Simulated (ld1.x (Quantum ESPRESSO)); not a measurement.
# Pseudopotential generation for zinc: PAW, PBE, part 2 of 2

Aim: build the potential from the settings below, then test how well it stands in for the atom: other configurations, scattering, ghost states and the plane-wave cutoff that it needs.

ld1.x (Quantum ESPRESSO) 7.5; PBE, scalar-relativistic. Earlier steps stand in the parts before.

**3. Transferability test**

Contents of Zn.test.in:

```
 &input
   title='Zn', zed=30., rel=1, dft='PBE', iswitch=2,
   config='[Ar] 3d10 4s1 4p0'
 /
 &test
   file_pseudo='Zn.UPF', nconf=8,
   configts(1)='3s2 3p6 3d10 4s1 4p0',
   configts(2)='3s2 3p6 3d10 4s2 4p0',
   configts(3)='3s2 3p6 3d10 4s0 4p0',
   configts(4)='3s2 3p6 3d9 4s0 4p0',
   configts(5)='3s1 3p6 3d10 4s2 4p0',
   configts(6)='3s2 3p6 3d10 4s1 4p1',
   configts(7)='3s2 3p6 3d9 4s2 4p1',
   configts(8)='3s2 3p5 3d10 4s2 4p0'
 /
```

Started as:

```bash
ld1.x < Zn.test.in > Zn.test.out
```

Zn.test.out, the pseudopotential blocks, each with the warnings that came before it:

```text
     ---------------------- Testing the pseudopotential ----------------------

     Zn
     scalar relativistic calculation

     atomic number is 30.00   valence charge is 20.00
     dft =SLA  PW   PBX  PBC   lsd =0 sic =0 latt =0  beta=0.20 tr2=1.0E-14
     mesh =1201 r(mesh) =  99.36527 xmin = -7.00 dx = 0.01250

     n l     nl             e AE (Ry)        e PS (Ry)    De AE-PS (Ry)
     1 0     3S   1( 2.00)      -10.20896      -10.20892       -0.00004
     2 1     3P   1( 6.00)       -6.84159       -6.84156       -0.00003
     3 2     3D   1(10.00)       -1.45234       -1.45232       -0.00002
     2 0     4S   1( 1.00)       -1.02881       -1.02879       -0.00001
     3 1     4P   1( 0.00)       -0.57164       -0.57163       -0.00001

     eps = 2.8E-17  iter =  6

     Etot =   -3591.314101 Ry,   -1795.657050 Ha,  -48862.317563 eV
     Etotps =  -549.134555 Ry,    -274.567278 Ha,   -7471.356240 eV

     Ekin =     501.709329 Ry,     250.854664 Ha,    6826.103167 eV
     Encl =   -1297.123886 Ry,    -648.561943 Ha,  -17648.269539 eV
     Ehrt =     388.888570 Ry,     194.444285 Ha,    5291.098543 eV
     Ecxc =    -142.608568 Ry,     -71.304284 Ha,   -1940.288411 eV
     (Ecc =     -48.500323 Ry,     -24.250162 Ha,    -659.880514 eV)

     ---------------------- End of pseudopotential test ----------------------

     ---------------------- Testing the pseudopotential ----------------------

     Zn
     scalar relativistic calculation

     atomic number is 30.00   valence charge is 20.00
     dft =SLA  PW   PBX  PBC   lsd =0 sic =0 latt =0  beta=0.20 tr2=1.0E-14
     mesh =1201 r(mesh) =  99.36527 xmin = -7.00 dx = 0.01250

     n l     nl             e AE (Ry)        e PS (Ry)    De AE-PS (Ry)
     1 0     3S   1( 2.00)       -9.49837       -9.49832       -0.00006
     2 1     3P   1( 6.00)       -6.12995       -6.12990       -0.00005
     3 2     3D   1(10.00)       -0.74529       -0.74528       -0.00000
     2 0     4S   1( 2.00)       -0.43941       -0.43939       -0.00002
     3 1     4P   1( 0.00)       -0.08200       -0.08200       -0.00001

     eps = 9.4E-15  iter = 10

     Etot =   -3592.040867 Ry,   -1796.020433 Ha,  -48872.205716 eV
     Etotps =  -549.861378 Ry,    -274.930689 Ha,   -7481.245167 eV
     dEtot_ae =      -0.726766 Ry
     dEtot_ps =      -0.726823 Ry,   Delta E=       0.000057 Ry

     Ekin =     502.457548 Ry,     251.228774 Ha,    6836.283210 eV
     Encl =   -1311.946860 Ry,    -655.973430 Ha,  -17849.946364 eV
     Ehrt =     402.654998 Ry,     201.327499 Ha,    5478.400339 eV
     Ecxc =    -143.027065 Ry,     -71.513532 Ha,   -1945.982352 eV
     (Ecc =     -48.500323 Ry,     -24.250162 Ha,    -659.880514 eV)

     ---------------------- End of pseudopotential test ----------------------

     ---------------------- Testing the pseudopotential ----------------------

     Zn
     scalar relativistic calculation

     atomic number is 30.00   valence charge is 20.00
     dft =SLA  PW   PBX  PBC   lsd =0 sic =0 latt =0  beta=0.20 tr2=1.0E-14
     mesh =1201 r(mesh) =  99.36527 xmin = -7.00 dx = 0.01250

     n l     nl             e AE (Ry)        e PS (Ry)    De AE-PS (Ry)
     1 0     3S   1( 2.00)      -11.03312      -11.03316        0.00004
     2 1     3P   1( 6.00)       -7.66650       -7.66655        0.00005
     3 2     3D   1(10.00)       -2.26787       -2.26787        0.00000
     2 0     4S   1( 0.00)       -1.69262       -1.69265        0.00003
     3 1     4P   1( 0.00)       -1.15083       -1.15083        0.00000

     eps = 9.3E-15  iter =  8

     Etot =   -3589.958585 Ry,   -1794.979293 Ha,  -48843.874834 eV
     Etotps =  -547.778898 Ry,    -273.889449 Ha,   -7452.911582 eV
     dEtot_ae =       1.355516 Ry
     dEtot_ps =       1.355657 Ry,   Delta E=      -0.000142 Ry

     Ekin =     500.297449 Ry,     250.148725 Ha,    6806.893567 eV
     Encl =   -1279.598735 Ry,    -639.799367 Ha,  -17409.827705 eV
     Ehrt =     373.680227 Ry,     186.840114 Ha,    5084.178497 eV
     Ecxc =    -142.157840 Ry,     -71.078920 Ha,   -1934.155941 eV
     (Ecc =     -48.500323 Ry,     -24.250162 Ha,    -659.880514 eV)

     ---------------------- End of pseudopotential test ----------------------

     Warning: n=3, l=2 expected 0 nodes, found 1
     ---------------------- Testing the pseudopotential ----------------------

     Zn
     scalar relativistic calculation

     atomic number is 30.00   valence charge is 20.00
     dft =SLA  PW   PBX  PBC   lsd =0 sic =0 latt =0  beta=0.20 tr2=1.0E-14
     mesh =1201 r(mesh) =  99.36527 xmin = -7.00 dx = 0.01250

     n l     nl             e AE (Ry)        e PS (Ry)    De AE-PS (Ry)
     1 0     3S   1( 2.00)      -12.57409      -12.57391       -0.00018
     2 1     3P   1( 6.00)       -9.19206       -9.19193       -0.00013
     3 2     3D   1( 9.00)       -3.72772       -3.72753       -0.00018
     2 0     4S   1( 0.00)       -2.61361       -2.61378        0.00017
     3 1     4P   1( 0.00)       -1.95828       -1.95838        0.00011

     eps = 4.0E-15  iter = 12

     Etot =   -3586.979404 Ry,   -1793.489702 Ha,  -48803.341013 eV
     Etotps =  -544.799537 Ry,    -272.399769 Ha,   -7412.375319 eV
     dEtot_ae =       4.334696 Ry
     dEtot_ps =       4.335018 Ry,   Delta E=      -0.000321 Ry

     Ekin =     497.605831 Ry,     248.802915 Ha,    6770.272232 eV
     Encl =   -1248.785116 Ry,    -624.392558 Ha,  -16990.587069 eV
     Ehrt =     347.158956 Ry,     173.579478 Ha,    4723.338215 eV
     Ecxc =    -140.779208 Ry,     -70.389604 Ha,   -1915.398696 eV
     (Ecc =     -48.500323 Ry,     -24.250162 Ha,    -659.880514 eV)

     ---------------------- End of pseudopotential test ----------------------

     ---------------------- Testing the pseudopotential ----------------------

     Zn
     scalar relativistic calculation

     atomic number is 30.00   valence charge is 20.00
     dft =SLA  PW   PBX  PBC   lsd =0 sic =0 latt =0  beta=0.20 tr2=1.0E-14
     mesh =1201 r(mesh) =  99.36527 xmin = -7.00 dx = 0.01250

     n l     nl             e AE (Ry)        e PS (Ry)    De AE-PS (Ry)
     1 0     3S   1( 1.00)      -10.84800      -10.84793       -0.00007
     2 1     3P   1( 6.00)       -7.46566       -7.46583        0.00017
     3 2     3D   1(10.00)       -2.00586       -2.00542       -0.00044
     2 0     4S   1( 2.00)       -1.17466       -1.17463       -0.00003
     3 1     4P   1( 0.00)       -0.66209       -0.66211        0.00002

     eps = 3.1E-15  iter = 11

     Etot =   -3581.894532 Ry,   -1790.947266 Ha,  -48734.157799 eV
     Etotps =  -539.712565 Ry,    -269.856282 Ha,   -7343.163528 eV
     dEtot_ae =       9.419569 Ry
     dEtot_ps =       9.421991 Ry,   Delta E=      -0.002422 Ry

     Ekin =     490.692087 Ry,     245.346043 Ha,    6676.205948 eV
     Encl =   -1267.131250 Ry,    -633.565625 Ha,  -17240.198928 eV
     Ehrt =     378.114032 Ry,     189.057016 Ha,    5144.503482 eV
     Ecxc =    -141.387433 Ry,     -70.693717 Ha,   -1923.674030 eV
     (Ecc =     -48.500323 Ry,     -24.250162 Ha,    -659.880514 eV)

     ---------------------- End of pseudopotential test ----------------------

     ---------------------- Testing the pseudopotential ----------------------

     Zn
     scalar relativistic calculation

     atomic number is 30.00   valence charge is 20.00
     dft =SLA  PW   PBX  PBC   lsd =0 sic =0 latt =0  beta=0.20 tr2=1.0E-14
     mesh =1201 r(mesh) =  99.36527 xmin = -7.00 dx = 0.01250

     n l     nl             e AE (Ry)        e PS (Ry)    De AE-PS (Ry)
     1 0     3S   1( 2.00)       -9.66343       -9.66338       -0.00005
     2 1     3P   1( 6.00)       -6.29548       -6.29545       -0.00004
     3 2     3D   1(10.00)       -0.90727       -0.90725       -0.00002
     2 0     4S   1( 1.00)       -0.54398       -0.54397       -0.00001
     3 1     4P   1( 1.00)       -0.15440       -0.15439       -0.00000

     eps = 6.9E-15  iter = 12

     Etot =   -3591.667036 Ry,   -1795.833518 Ha,  -48867.119490 eV
     Etotps =  -549.487517 Ry,    -274.743758 Ha,   -7476.158525 eV
     dEtot_ae =      -0.352935 Ry
     dEtot_ps =      -0.352961 Ry,   Delta E=       0.000026 Ry

     Ekin =     502.078679 Ry,     251.039339 Ha,    6831.128426 eV
     Encl =   -1308.148489 Ry,    -654.074244 Ha,  -17798.266894 eV
     Ehrt =     399.474221 Ry,     199.737111 Ha,    5435.123668 eV
     Ecxc =    -142.891928 Ry,     -71.445964 Ha,   -1944.143725 eV
     (Ecc =     -48.500323 Ry,     -24.250162 Ha,    -659.880514 eV)

     ---------------------- End of pseudopotential test ----------------------

     ---------------------- Testing the pseudopotential ----------------------

     Zn
     scalar relativistic calculation

     atomic number is 30.00   valence charge is 20.00
     dft =SLA  PW   PBX  PBC   lsd =0 sic =0 latt =0  beta=0.20 tr2=1.0E-14
     mesh =1201 r(mesh) =  99.36527 xmin = -7.00 dx = 0.01250

     n l     nl             e AE (Ry)        e PS (Ry)    De AE-PS (Ry)
     1 0     3S   1( 2.00)      -10.15994      -10.15942       -0.00052
     2 1     3P   1( 6.00)       -6.77861       -6.77817       -0.00044
     3 2     3D   1( 9.00)       -1.33743       -1.33704       -0.00039
     2 0     4S   1( 2.00)       -0.63629       -0.63622       -0.00007
     3 1     4P   1( 1.00)       -0.19071       -0.19071       -0.00000

     eps = 6.6E-15  iter = 13

     Etot =   -3591.140966 Ry,   -1795.570483 Ha,  -48859.961944 eV
     Etotps =  -548.961525 Ry,    -274.480762 Ha,   -7469.002040 eV
     dEtot_ae =       0.173135 Ry
     dEtot_ps =       0.173031 Ry,   Delta E=       0.000104 Ry

     Ekin =     501.902999 Ry,     250.951499 Ha,    6828.738178 eV
     Encl =   -1299.734915 Ry,    -649.867458 Ha,  -17683.794395 eV
     Ehrt =     391.114469 Ry,     195.557235 Ha,    5321.383444 eV
     Ecxc =    -142.244077 Ry,     -71.122039 Ha,   -1935.329267 eV
     (Ecc =     -48.500323 Ry,     -24.250162 Ha,    -659.880514 eV)

     ---------------------- End of pseudopotential test ----------------------

     ---------------------- Testing the pseudopotential ----------------------

     Zn
     scalar relativistic calculation

     atomic number is 30.00   valence charge is 20.00
     dft =SLA  PW   PBX  PBC   lsd =0 sic =0 latt =0  beta=0.20 tr2=1.0E-14
     mesh =1201 r(mesh) =  99.36527 xmin = -7.00 dx = 0.01250

     n l     nl             e AE (Ry)        e PS (Ry)    De AE-PS (Ry)
     1 0     3S   1( 2.00)      -10.83255      -10.83275        0.00020
     2 1     3P   1( 5.00)       -7.45107       -7.45150        0.00043
     3 2     3D   1(10.00)       -1.99155       -1.99125       -0.00030
     2 0     4S   1( 2.00)       -1.17481       -1.17479       -0.00003
     3 1     4P   1( 0.00)       -0.66241       -0.66242        0.00001

     eps = 8.1E-15  iter = 12

     Etot =   -3585.276624 Ry,   -1792.638312 Ha,  -48780.173503 eV
     Etotps =  -543.094260 Ry,    -271.547130 Ha,   -7389.173839 eV
     dEtot_ae =       6.037477 Ry
     dEtot_ps =       6.040295 Ry,   Delta E=      -0.002818 Ry

     Ekin =     494.095248 Ry,     247.047624 Ha,    6722.508319 eV
     Encl =   -1274.069077 Ry,    -637.034539 Ha,  -17334.592883 eV
     Ehrt =     378.369401 Ry,     189.184701 Ha,    5147.977958 eV
     Ecxc =    -141.489832 Ry,     -70.744916 Ha,   -1925.067233 eV
     (Ecc =     -48.500323 Ry,     -24.250162 Ha,    -659.880514 eV)

     ---------------------- End of pseudopotential test ----------------------
```

The tests as a table, with energies relative to 3s2 3p6 3d10 4s1 4p0. A star marks tests that logged a warning.

```csv
valence configuration,charge,ΔE all-electron (eV),error AE − PS (meV)
3s2 3p6 3d10 4s2 4p0,0,-9.888,+0.8
3s2 3p6 3d10 4s0 4p0,+2,18.443,-1.9
3s2 3p6 3d9 4s0 4p0 *,+3,58.977,-4.4
3s1 3p6 3d10 4s2 4p0,+1,128.160,-33
3s2 3p6 3d10 4s1 4p1,0,-4.802,+0.4
3s2 3p6 3d9 4s2 4p1,0,2.356,+1.4
3s2 3p5 3d10 4s2 4p0,+1,82.144,-38
```

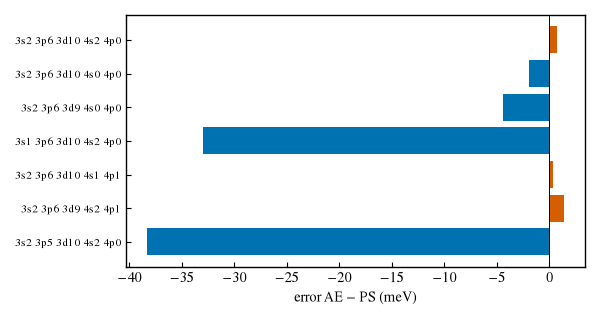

Error of the potential in each test configuration.

**4. Scattering by logarithmic derivatives**

Taken from the files of the generation run. The phase is arctan(r·u′/u) with u = r·R, unwrapped, with energies in Ry. A pole is an energy at which the radial function vanishes at the test radius. The pseudo phase is shifted by a multiple of π to meet the all-electron one at the reference energy. Levels narrower than the energy grid can be missing from the poles. The last column is the largest difference on the grid between −1 and +1 Ry.

| channel | radius (bohr) | reference (Ry) | poles AE | poles PS | window around the reference with phases within 0.05 rad (Ry) | largest difference near zero (rad) |
| --- | --- | --- | --- | --- | --- | --- |
| s | 1.24 | -1.03 | -9.18 | -9.18 | the whole range | 0.001 |
| p | 1.24 | -0.57 | -5.54 | -5.54 | the whole range | 0.000 |
| d | 1.24 | -1.45 | 0.34 | 0.34 | the whole range | 0.000 |

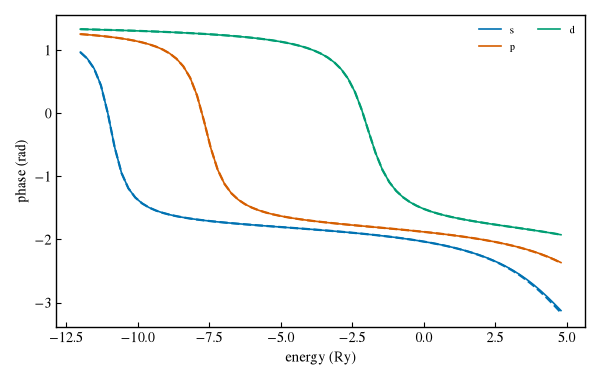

Phases by channel: all-electron solid, pseudo dashed.

**5. Cutoff and ghost test in a Bessel basis**

A separate test, outside the generator: the pseudo-atom's Hamiltonian at the reference potential is diagonalised in spherical Bessel functions j_l(qr) that vanish at 20 bohr, with q² up to the cutoff.

All-electron valence levels (Ry): 3s -10.2090, 4s -1.0288, 3p -6.8416, 4p -0.5716, 3d -1.4523. The lowest levels of each channel (Ry) by cutoff; the last column sums, over occupied levels, occupation times the distance from the level at 400 Ry. A positive value at high cutoff is not a bound level.

```
cutoff (Ry)      s #1     s #2     p #1     p #2     d #1     f #1  Σ f·Δε (mRy)
          8   -8.5079  -0.7820  -2.9052  -0.3612  -0.2135  -0.0495       39662.6
         18   -9.9641  -0.9292  -5.5866  -0.4759  -0.3784  -0.0495       18866.3
         30  -10.1760  -0.9744  -6.5634  -0.5226  -0.9202  -0.0495        7117.6
         50  -10.2083  -1.0167  -6.8192  -0.5464  -1.3911  -0.0495         767.0
         70  -10.2088  -1.0281  -6.8403  -0.5602  -1.4481  -0.0495          58.5
        110  -10.2091  -1.0288  -6.8416  -0.5715  -1.4520  -0.0495           9.8
        160  -10.2092  -1.0290  -6.8418  -0.5716  -1.4527  -0.0495           1.8
        200  -10.2092  -1.0290  -6.8419  -0.5717  -1.4527  -0.0495           0.6
        260  -10.2092  -1.0290  -6.8419  -0.5717  -1.4528  -0.0495           0.3
        400  -10.2092  -1.0290  -6.8419  -0.5717  -1.4528  -0.0495           0.0
```

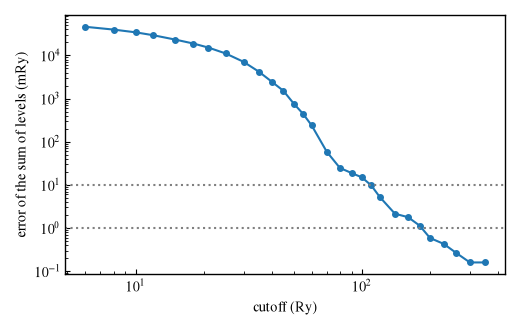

Occupation-weighted error of the valence levels against the cutoff; the dotted lines mark 10 and 1 mRy.

The sum stays within 10 mRy from 110 Ry and within 1 mRy from 200 Ry. The sum leaves out empty levels, which can need more. Ghost test: no level below the all-electron spectrum of its channel (s, p, d, f tested).

**6. Results**

This closing draws on all 2 parts.

| quantity | value |
| --- | --- |
| cutoffs for 10 and 1 mRy, occupied levels | 110 Ry and 200 Ry |
| bound ghosts | none found |
| largest test error (AE − PS) | -38 meV, for 3s2 3p5 3d10 4s2 4p0 |
| largest phase difference near zero energy, channels read | 0.001 rad |
| lowest eigenvalue of the overlap (Bessel basis) | 0.095 (s) |

**Reading.** By total energies transferability is fair: the largest error is 38 meV on 82.1 eV, for 3s2 3p5 3d10 4s2 4p0. That test lies far up in energy; among those under 40 eV, nearer to bonding, the largest error is 1.9 meV. By its cutoff, 110 Ry for the looser tolerance, it is hard. No bound ghost shows below the valence levels. Near zero energy the phases of the channels with partial waves agree within 0.001 rad.

The run behind this took 2 s of wall time on one thread (processor not recorded).
